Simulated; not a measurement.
# Run report: B$_{2}$H$_{4}$F$_{2}$, single-point calculation

System: B$_{2}$H$_{4}$F$_{2}$.
Method: HF/def2-TZVP, RHF.

The geometry was optimised with B3LYP/def2-SVP.

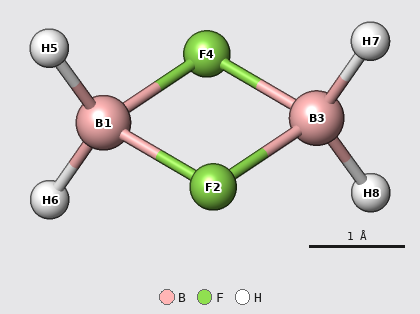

The input geometry (ball-and-stick view, seen at a tilt; atoms are numbered from 1 in the order of the input). Bond lengths as drawn: B–F 1.55 Å and B–H 1.20 Å.

Input file:
```yaml
basis:
  gaussian:
    orbitals: def2-TZVP
crystal:
  periodic: [false, false, false]
  atoms:
    - {symbol: B, position_ang: [-0.496612, 0.964035, -0.299011]}
    - {symbol: F, position_ang: [0.638709, 0.537326, 0.672340]}
    - {symbol: B, position_ang: [0.496587, -0.964041, 0.298984]}
    - {symbol: F, position_ang: [-0.638487, -0.537293, -0.672643]}
    - {symbol: H, position_ang: [-0.038890, 1.577319, -1.223474]}
    - {symbol: H, position_ang: [-1.456639, 1.326283, 0.323394]}
    - {symbol: H, position_ang: [1.456671, -1.326651, -0.323118]}
    - {symbol: H, position_ang: [0.038560, -1.576979, 1.223529]}
hamiltonian:
  xc: hf
```

Hardware: 1 thread of Arm Neoverse V1, 24 GiB of memory available, shared host.

Command:
```bash
dft run in.yaml --threads 1 --pin off --max-ram 3480MiB --events-out events.jsonl --progress --plain --runs-dir runs
```

Log:
```
Functional definition: HF
  name "HF"
  exchange = exact_x
  correlation = 0
1020 factors; their error is unknown
mean field evaluation 1: about -6820.9659 eV, gradient 2.7e1 eV
mean field evaluation 2: about -6822.4950 eV, gradient 1.3e1 eV
mean field evaluation 4: about -6822.7854 eV, gradient 3.0e-1 eV
mean field evaluation 8: about -6822.8948 eV, gradient 3.8e-1 eV
mean field -6822.89500136 eV, -250.7367665756 hartree, gradient 2.5e-5 eV, S^2 0.000000; 0 other end points of the search recorded, 0 dependent functions left out
reference -6822.89500136 eV, -250.7367665756 hartree; 16, 16 occupied and 132, 132 virtual orbitals, 1020 factors
Total energy: -6822.89500136 eV, -250.7367665756 hartree
```

Results in brief:

```csv
quantity,value
outcome,converged
total energy,−250.736767 hartree
basis functions,148
SCF solution under orbital rotations,stable
wall time,1.4 s
peak memory,0.23 GiB
```
